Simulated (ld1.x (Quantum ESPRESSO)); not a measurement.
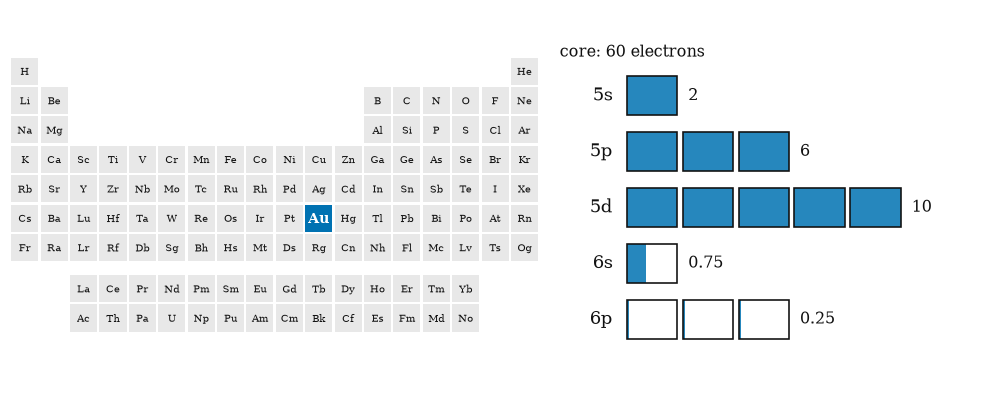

Figure 1. Left, the place of gold in the periodic table; right, the valence shells of the reference configuration: a box for each of the 2l + 1 orbitals, shaded by the share of the shell that is filled, with the electron count at the right.

## Pseudopotential generation: Au (part 1 of 2)

Gold (Au, Z = 79), core [Kr] 4d10 4f14, reference valence 5s2 5p6 5d10 6s0.75 6p0.25, valence charge 19. Computed at this level: TM potential, LDA (PZ), scalar-relativistic, made with ld1.x (Quantum ESPRESSO) 7.5.

Input:
```
 &input
   title='Au', zed=79., rel=1, dft='PZ', iswitch=3,
   config='[Xe] 4f14 5d10 6s0.75 6p0.25',
   nld=3, rlderiv=2.35, eminld=-10.0, emaxld=5.0, deld=0.04
 /
 &inputp
   pseudotype=2, tm=.true., lloc=0,
   nlcc=.true., rcore=1.10,
   file_pseudopw='Au.UPF', file_wfcaegen='ae.wfc', file_wfcncgen='nc.wfc', file_beta='beta', file_chi='chi'
 /
3
5P  2  1   6.00   0.00  1.30  1.30  0.0
5D  3  2  10.00   0.00  2.15  2.15  0.0
5S  1  0   2.00   0.00  1.30  1.30  0.0
 &test
   configts(1)='5s2 5p6 5d10 6s0.75 6p0.25'
 /
```

Input of the test run:
```
 &input
   title='Au', zed=79., rel=1, dft='PZ', iswitch=2,
   config='[Xe] 4f14 5d10 6s0.75 6p0.25'
 /
 &test
   file_pseudo='Au.UPF', nconf=10,
   configts(1)='5s2 5p6 5d10 6s0.75 6p0.25',
   configts(2)='5s2 5p6 5d10 6s1 6p0',
   configts(3)='5s2 5p6 5d10 6s0 6p0',
   configts(4)='5s2 5p6 5d9 6s0 6p0',
   configts(5)='5s2 5p6 5d9 6s1 6p1',
   configts(6)='5s2 5p6 5d9 6s2 6p0',
   configts(7)='5s2 5p6 5d7 6s0 6p0',
   configts(8)='5s1 5p6 5d10 6s1 6p0',
   configts(9)='5s2 5p6 5d10 6s0.75 6p0.25', lsdts(9)=1,
   configts(10)='5s2 5p6 5d10 6s1 6p0', lsdts(10)=1
 /
```

Hardware: 1 CPU thread, shared host.

Launched with:
```bash
ld1.x < Au.in > Au.out
```

Output:
```
     Program LD1 v.7.5
     --------------------------- All-electron run ----------------------------

     Au
     scalar relativistic calculation

     atomic number is 79.00
     dft =PZ   lsd =0 sic =0 latt =0  beta=0.20 tr2=1.0E-14
     Exchange-correlation= PZ
                           (   1   1   0   0   0   0   0)
     mesh =1279 r(mesh) = 100.03820 a.u. xmin = -7.00 dx = 0.01250
     1 Ry =  13.60569312 eV, c = 137.03599908

     n l     nl                  e(Ry)          e(Ha)          e(eV)
     1 0     1S 1( 2.00)     -5933.1227     -2966.5613    -80724.2465
     2 0     2S 1( 2.00)     -1046.9593      -523.4797    -14244.6076
     2 1     2P 1( 6.00)      -905.3556      -452.6778    -12317.9903
     3 0     3S 1( 2.00)      -247.1176      -123.5588     -3362.2067
     3 1     3P 1( 6.00)      -206.0567      -103.0283     -2803.5440
     4 0     4S 1( 2.00)       -53.6223       -26.8112      -729.5687
     4 1     4P 1( 6.00)       -40.1558       -20.0779      -546.3476
     3 2     3D 1(10.00)      -162.1506       -81.0753     -2206.1716
     5 0     5S 1( 2.00)        -8.0383        -4.0192      -109.3673
     5 1     5P 1( 6.00)        -4.4580        -2.2290       -60.6543
     4 2     4D 1(10.00)       -23.9943       -11.9972      -326.4594
     4 3     4F 1(14.00)        -6.0397        -3.0198       -82.1741
     5 2     5D 1(10.00)        -0.5651        -0.2825        -7.6881
     6 0     6S 1( 0.75)        -0.4802        -0.2401        -6.5328
     6 1     6P 1( 0.25)        -0.0923        -0.0462        -1.2562

     final scf error:  8.8E-15 reached in  35 iterations

     Etot =  -38002.644528 Ry,  -19001.322264 Ha, -517052.319313 eV

     Ekin =   42520.764245 Ry,   21260.382123 Ha,  578524.469677 eV
     Encl =  -94587.040921 Ry,  -47293.520460 Ha,-1286922.252179 eV
     Eh   =   14767.204818 Ry,    7383.602409 Ha,  200918.057041 eV
     Exc  =    -703.572671 Ry,    -351.786336 Ha,   -9572.593853 eV

     normalization and overlap integrals

     s(1S/1S) =  1.000000  <r> =   0.0169  <r2> =    0.0004  r(max) =   0.0104
     s(2S/2S) =  1.000000  <r> =   0.0712  <r2> =    0.0060  r(max) =   0.0604
     s(2P/2P) =  1.000000  <r> =   0.0643  <r2> =    0.0050  r(max) =   0.0501
     s(3S/3S) =  1.000000  <r> =   0.1840  <r2> =    0.0387  r(max) =   0.1704
     s(3P/3P) =  1.000000  <r> =   0.1852  <r2> =    0.0398  r(max) =   0.1683
     s(4S/4S) =  1.000000  <r> =   0.4073  <r2> =    0.1872  r(max) =   0.3841
     s(4P/4P) =  1.000000  <r> =   0.4339  <r2> =    0.2140  r(max) =   0.4038
     s(3D/3D) =  1.000000  <r> =   0.1677  <r2> =    0.0329  r(max) =   0.1378
     s(5S/5S) =  1.000000  <r> =   0.9258  <r2> =    0.9622  r(max) =   0.8441
     s(5P/5P) =  1.000000  <r> =   1.0720  <r2> =    1.3018  r(max) =   0.9565
     s(4D/4D) =  1.000000  <r> =   0.4586  <r2> =    0.2431  r(max) =   0.4088
     s(4F/4F) =  1.000000  <r> =   0.4987  <r2> =    0.3016  r(max) =   0.3746
     s(5D/5D) =  1.000000  <r> =   1.6151  <r2> =    3.1599  r(max) =   1.2129
     s(6S/6S) =  1.000000  <r> =   2.8181  <r2> =    9.1492  r(max) =   2.2946
     s(6P/6P) =  1.000000  <r> =   4.7752  <r2> =   27.6119  r(max) =   3.4662

     ------------------------ End of All-electron run ------------------------

     --------------------- Generating NC pseudopotential ---------------------

      Generating local pot.: lloc=0, matching radius rcloc =   1.3000

      Computing core charge for nlcc:

       r > 1.11 : true rho core
       r < 1.11 : rho core = a sin(br)/r    a=   4.32  b=   2.50

      Integrated core pseudo-charge :   3.31

      Wfc   5P  rcut= 1.291  Using Troullier-Martins method

      Wfc   5D  rcut= 2.129  Using Troullier-Martins method

     ------------------- End of pseudopotential generation -------------------

     --------------------------- All-electron run ----------------------------

     Au
     scalar relativistic calculation

     atomic number is 79.00
     dft =PZ   lsd =0 sic =0 latt =0  beta=0.20 tr2=1.0E-14
     Exchange-correlation= PZ
                           (   1   1   0   0   0   0   0)
     mesh =1279 r(mesh) = 100.03820 a.u. xmin = -7.00 dx = 0.01250
     1 Ry =  13.60569312 eV, c = 137.03599908

     n l     nl                  e(Ry)          e(Ha)          e(eV)
     1 0     1S 1( 2.00)     -5933.1227     -2966.5613    -80724.2465
     2 0     2S 1( 2.00)     -1046.9593      -523.4797    -14244.6076
     2 1     2P 1( 6.00)      -905.3556      -452.6778    -12317.9903
     3 0     3S 1( 2.00)      -247.1176      -123.5588     -3362.2067
     3 1     3P 1( 6.00)      -206.0567      -103.0283     -2803.5440
     4 0     4S 1( 2.00)       -53.6223       -26.8112      -729.5687
     4 1     4P 1( 6.00)       -40.1558       -20.0779      -546.3476
     3 2     3D 1(10.00)      -162.1506       -81.0753     -2206.1716
     5 0     5S 1( 2.00)        -8.0383        -4.0192      -109.3673
     5 1     5P 1( 6.00)        -4.4580        -2.2290       -60.6543
     4 2     4D 1(10.00)       -23.9943       -11.9972      -326.4594
     4 3     4F 1(14.00)        -6.0397        -3.0198       -82.1741
     5 2     5D 1(10.00)        -0.5651        -0.2825        -7.6881
     6 0     6S 1( 0.75)        -0.4802        -0.2401        -6.5328
     6 1     6P 1( 0.25)        -0.0923        -0.0462        -1.2562

     final scf error:  8.8E-15 reached in  35 iterations

     Etot =  -38002.644528 Ry,  -19001.322264 Ha, -517052.319313 eV

     Ekin =   42520.764245 Ry,   21260.382123 Ha,  578524.469677 eV
     Encl =  -94587.040921 Ry,  -47293.520460 Ha,-1286922.252179 eV
     Eh   =   14767.204818 Ry,    7383.602409 Ha,  200918.057041 eV
     Exc  =    -703.572671 Ry,    -351.786336 Ha,   -9572.593853 eV

     normalization and overlap integrals

     s(1S/1S) =  1.000000  <r> =   0.0169  <r2> =    0.0004  r(max) =   0.0104
     s(2S/2S) =  1.000000  <r> =   0.0712  <r2> =    0.0060  r(max) =   0.0604
     s(2P/2P) =  1.000000  <r> =   0.0643  <r2> =    0.0050  r(max) =   0.0501
     s(3S/3S) =  1.000000  <r> =   0.1840  <r2> =    0.0387  r(max) =   0.1704
     s(3P/3P) =  1.000000  <r> =   0.1852  <r2> =    0.0398  r(max) =   0.1683
     s(4S/4S) =  1.000000  <r> =   0.4073  <r2> =    0.1872  r(max) =   0.3841
     s(4P/4P) =  1.000000  <r> =   0.4339  <r2> =    0.2140  r(max) =   0.4038
     s(3D/3D) =  1.000000  <r> =   0.1677  <r2> =    0.0329  r(max) =   0.1378
     s(5S/5S) =  1.000000  <r> =   0.9258  <r2> =    0.9622  r(max) =   0.8441
     s(5P/5P) =  1.000000  <r> =   1.0720  <r2> =    1.3018  r(max) =   0.9565
     s(4D/4D) =  1.000000  <r> =   0.4586  <r2> =    0.2431  r(max) =   0.4088
     s(4F/4F) =  1.000000  <r> =   0.4987  <r2> =    0.3016  r(max) =   0.3746
     s(5D/5D) =  1.000000  <r> =   1.6151  <r2> =    3.1599  r(max) =   1.2129
     s(6S/6S) =  1.000000  <r> =   2.8181  <r2> =    9.1492  r(max) =   2.2946
     s(6P/6P) =  1.000000  <r> =   4.7752  <r2> =   27.6119  r(max) =   3.4662

     ------------------------ End of All-electron run ------------------------

     Computing logarithmic derivative in   2.33806
     Computing logarithmic derivative in   2.33806
     Computing the partial wave expansion
       no projector for channel:   0
     R is outside the sphere for l=    1 j= 0.00
     R is outside the sphere for l=    2 j= 0.00

     ---------------------- Testing the pseudopotential ----------------------

     Au
     scalar relativistic calculation

     atomic number is 79.00   valence charge is 19.00
     dft =PZ   lsd =0 sic =0 latt =0  beta=0.20 tr2=1.0E-14
     mesh =1279 r(mesh) = 100.03820 xmin = -7.00 dx = 0.01250

     n l     nl             e AE (Ry)        e PS (Ry)    De AE-PS (Ry)
     1 0     5S   1( 2.00)       -8.03835       -8.03836        0.00001
     2 1     5P   1( 6.00)       -4.45801       -4.45806        0.00004
     3 2     5D   1(10.00)       -0.56507       -0.56507        0.00000
     2 0     6S   1( 0.75)       -0.48015       -0.55090        0.07075  !
     3 1     6P   1( 0.25)       -0.09233       -0.09476        0.00243

     eps = 6.7E-15  iter = 21

     Etot =  -38002.644528 Ry,  -19001.322264 Ha, -517052.319313 eV
     Etotps =  -277.709802 Ry,    -138.854901 Ha,   -3778.434340 eV

     Ekin =      85.243300 Ry,      42.621650 Ha,    1159.794181 eV
     Encl =    -571.740883 Ry,    -285.870441 Ha,   -7778.930996 eV
     Ehrt =     232.224828 Ry,     116.112414 Ha,    3159.579750 eV
     Ecxc =     -30.977710 Ry,     -15.488855 Ha,    -421.473217 eV
     (Ecc =      -2.950660 Ry,      -1.475330 Ha,     -40.145774 eV)
     Epseu=       7.540663 Ry,       3.770331 Ha,     102.595942 eV

     ---------------------- End of pseudopotential test ----------------------
```

Output of the test run (extracts):
```
     ---------------------- Testing the pseudopotential ----------------------

     Au
     scalar relativistic calculation

     atomic number is 79.00   valence charge is 19.00
     dft =PZ   lsd =0 sic =0 latt =0  beta=0.20 tr2=1.0E-14
     mesh =1279 r(mesh) = 100.03820 xmin = -7.00 dx = 0.01250

     n l     nl             e AE (Ry)        e PS (Ry)    De AE-PS (Ry)
     1 0     5S   1( 2.00)       -8.03835       -8.03836        0.00001
     2 1     5P   1( 6.00)       -4.45801       -4.45806        0.00004
     3 2     5D   1(10.00)       -0.56507       -0.56507        0.00000
     2 0     6S   1( 0.75)       -0.48015       -0.55090        0.07075  !
     3 1     6P   1( 0.25)       -0.09233       -0.09476        0.00243

     eps = 9.0E-15  iter = 20

     Etot =  -38002.644528 Ry,  -19001.322264 Ha, -517052.319314 eV
     Etotps =  -277.709802 Ry,    -138.854901 Ha,   -3778.434348 eV

     Ekin =      85.243299 Ry,      42.621650 Ha,    1159.794170 eV
     Encl =    -571.740882 Ry,    -285.870441 Ha,   -7778.930991 eV
     Ehrt =     232.224828 Ry,     116.112414 Ha,    3159.579747 eV
     Ecxc =     -30.977710 Ry,     -15.488855 Ha,    -421.473217 eV
     (Ecc =      -2.950660 Ry,      -1.475330 Ha,     -40.145774 eV)
     Epseu=       7.540663 Ry,       3.770331 Ha,     102.595942 eV

     ---------------------- End of pseudopotential test ----------------------

     ---------------------- Testing the pseudopotential ----------------------

     Au
     scalar relativistic calculation

     atomic number is 79.00   valence charge is 19.00
     dft =PZ   lsd =0 sic =0 latt =0  beta=0.20 tr2=1.0E-14
     mesh =1279 r(mesh) = 100.03820 xmin = -7.00 dx = 0.01250

     n l     nl             e AE (Ry)        e PS (Ry)    De AE-PS (Ry)
     1 0     5S   1( 2.00)       -7.99519       -7.98882       -0.00636  !
     2 1     5P   1( 6.00)       -4.41443       -4.40898       -0.00546  !
     3 2     5D   1(10.00)       -0.52309       -0.51897       -0.00412
     2 0     6S   1( 1.00)       -0.44762       -0.51438        0.06676  !
     3 1     6P   1( 0.00)       -0.06516       -0.07164        0.00648  !

     eps = 6.4E-15  iter = 19

     Etot =  -38002.740594 Ry,  -19001.370297 Ha, -517053.626358 eV
     Etotps =  -277.822136 Ry,    -138.911068 Ha,   -3779.962728 eV
     dEtot_ae =      -0.096066 Ry
     dEtot_ps =      -0.112334 Ry,   Delta E=       0.016268 Ry

     Ekin =      85.144541 Ry,      42.572270 Ha,    1158.450494 eV
     Encl =    -572.576970 Ry,    -286.288485 Ha,   -7790.306547 eV
     Ehrt =     233.129873 Ry,     116.564936 Ha,    3171.893507 eV
     Ecxc =     -31.033637 Ry,     -15.516818 Ha,    -422.234135 eV
     (Ecc =      -2.950660 Ry,      -1.475330 Ha,     -40.145774 eV)
     Epseu=       7.514057 Ry,       3.757029 Ha,     102.233954 eV

     ---------------------- End of pseudopotential test ----------------------

     ---------------------- Testing the pseudopotential ----------------------

     Au
     scalar relativistic calculation

     atomic number is 79.00   valence charge is 19.00
     dft =PZ   lsd =0 sic =0 latt =0  beta=0.20 tr2=1.0E-14
     mesh =1279 r(mesh) = 100.03820 xmin = -7.00 dx = 0.01250

     n l     nl             e AE (Ry)        e PS (Ry)    De AE-PS (Ry)
     1 0     5S   1( 2.00)       -8.62498       -8.66400        0.03903  !
     2 1     5P   1( 6.00)       -5.04736       -5.08272        0.03536  !
     3 2     5D   1(10.00)       -1.14806       -1.17750        0.02945  !
     2 0     6S   1( 0.00)       -0.99979       -1.10977        0.10998  !
     3 1     6P   1( 0.00)       -0.50634       -0.54199        0.03566  !

     eps = 1.0E-15  iter = 21

     Etot =  -38002.022189 Ry,  -19001.011095 Ha, -517043.851962 eV
     Etotps =  -277.015728 Ry,    -138.507864 Ha,   -3768.990992 eV
     dEtot_ae =       0.622339 Ry
     dEtot_ps =       0.694074 Ry,   Delta E=      -0.071735 Ry

     Ekin =      85.398678 Ry,      42.699339 Ha,    1161.908202 eV
     Encl =    -560.292788 Ry,    -280.146394 Ha,   -7623.171732 eV
     Ehrt =     220.742825 Ry,     110.371413 Ha,    3003.359143 eV
     Ecxc =     -30.516121 Ry,     -15.258060 Ha,    -415.192977 eV
     (Ecc =      -2.950660 Ry,      -1.475330 Ha,     -40.145774 eV)
     Epseu=       7.651677 Ry,       3.825839 Ha,     104.106372 eV

     ---------------------- End of pseudopotential test ----------------------

     ---------------------- Testing the pseudopotential ----------------------

     Au
     scalar relativistic calculation

     atomic number is 79.00   valence charge is 19.00
     dft =PZ   lsd =0 sic =0 latt =0  beta=0.20 tr2=1.0E-14
     mesh =1279 r(mesh) = 100.03820 xmin = -7.00 dx = 0.01250

     n l     nl             e AE (Ry)        e PS (Ry)    De AE-PS (Ry)
     1 0     5S   1( 2.00)       -9.58870       -9.63469        0.04599  !
     2 1     5P   1( 6.00)       -5.99844       -6.04070        0.04226  !
     3 2     5D   1( 9.00)       -2.03052       -2.06693        0.03641  !
     2 0     6S   1( 0.00)       -1.70315       -1.84994        0.14679  !
     3 1     6P   1( 0.00)       -1.08926       -1.14200        0.05274  !

     eps = 8.8E-15  iter = 26

     Etot =  -38000.441906 Ry,  -19000.220953 Ha, -517022.351110 eV
     Etotps =  -275.402048 Ry,    -137.701024 Ha,   -3747.035755 eV
     dEtot_ae =       2.202622 Ry
     dEtot_ps =       2.307754 Ry,   Delta E=      -0.105132 Ry

     Ekin =      83.766377 Ry,      41.883188 Ha,    1139.699617 eV
     Encl =    -541.520606 Ry,    -270.760303 Ha,   -7367.763183 eV
     Ehrt =     204.348529 Ry,     102.174264 Ha,    2780.303373 eV
     Ecxc =     -29.550574 Ry,     -14.775287 Ha,    -402.056042 eV
     (Ecc =      -2.950660 Ry,      -1.475330 Ha,     -40.145774 eV)
     Epseu=       7.554226 Ry,       3.777113 Ha,     102.780480 eV

     ---------------------- End of pseudopotential test ----------------------

     ---------------------- Testing the pseudopotential ----------------------

     Au
     scalar relativistic calculation

     atomic number is 79.00   valence charge is 19.00
     dft =PZ   lsd =0 sic =0 latt =0  beta=0.20 tr2=1.0E-14
     mesh =1279 r(mesh) = 100.03820 xmin = -7.00 dx = 0.01250

     n l     nl             e AE (Ry)        e PS (Ry)    De AE-PS (Ry)
     1 0     5S   1( 2.00)       -8.36021       -8.34283       -0.01738  !
     2 1     5P   1( 6.00)       -4.76834       -4.75359       -0.01475  !
     3 2     5D   1( 9.00)       -0.81985       -0.80865       -0.01120  !
     2 0     6S   1( 1.00)       -0.61980       -0.69731        0.07751  !
     3 1     6P   1( 1.00)       -0.16832       -0.16474       -0.00358

     eps = 8.3E-15  iter = 17

     Etot =  -38002.188061 Ry,  -19001.094031 Ha, -517046.108761 eV
     Etotps =  -277.276674 Ry,    -138.638337 Ha,   -3772.541343 eV
     dEtot_ae =       0.456467 Ry
     dEtot_ps =       0.433128 Ry,   Delta E=       0.023339 Ry

     Ekin =      84.067883 Ry,      42.033942 Ha,    1143.801819 eV
     Encl =    -565.420031 Ry,    -282.710015 Ha,   -7692.931422 eV
     Ehrt =     227.212483 Ry,     113.606242 Ha,    3091.383322 eV
     Ecxc =     -30.530664 Ry,     -15.265332 Ha,    -415.390850 eV
     (Ecc =      -2.950660 Ry,      -1.475330 Ha,     -40.145774 eV)
     Epseu=       7.393654 Ry,       3.696827 Ha,     100.595789 eV

     ---------------------- End of pseudopotential test ----------------------

     ---------------------- Testing the pseudopotential ----------------------

     Au
     scalar relativistic calculation

     atomic number is 79.00   valence charge is 19.00
     dft =PZ   lsd =0 sic =0 latt =0  beta=0.20 tr2=1.0E-14
     mesh =1279 r(mesh) = 100.03820 xmin = -7.00 dx = 0.01250

     n l     nl             e AE (Ry)        e PS (Ry)    De AE-PS (Ry)
     1 0     5S   1( 2.00)       -8.20610       -8.15983       -0.04627  !
     2 1     5P   1( 6.00)       -4.61362       -4.57375       -0.03987  !
     3 2     5D   1( 9.00)       -0.67311       -0.64300       -0.03011  !
     2 0     6S   1( 2.00)       -0.51174       -0.57127        0.05954  !
     3 1     6P   1( 0.00)       -0.09155       -0.08907       -0.00248

     eps = 1.8E-16  iter = 18

     Etot =  -38002.622901 Ry,  -19001.311451 Ha, -517052.025067 eV
     Etotps =  -277.784576 Ry,    -138.892288 Ha,   -3779.451690 eV
     dEtot_ae =       0.021627 Ry
     dEtot_ps =      -0.074773 Ry,   Delta E=       0.096400 Ry

     Ekin =      83.726883 Ry,      41.863442 Ha,    1139.162281 eV
     Encl =    -568.502041 Ry,    -284.251021 Ha,   -7734.864314 eV
     Ehrt =     230.436667 Ry,     115.218333 Ha,    3135.250569 eV
     Ecxc =     -30.743554 Ry,     -15.371777 Ha,    -418.287357 eV
     (Ecc =      -2.950660 Ry,      -1.475330 Ha,     -40.145774 eV)
     Epseu=       7.297470 Ry,       3.648735 Ha,      99.287131 eV

     ---------------------- End of pseudopotential test ----------------------
```

(Continued in part 2.) Outcome of the run: generated; the pseudo-atom misses its reference levels by up to 0.96 eV (6s, which has no pseudo-wave of its own).

Timing: the run behind this needed 4.7 s of wall time on one thread (processor not recorded).
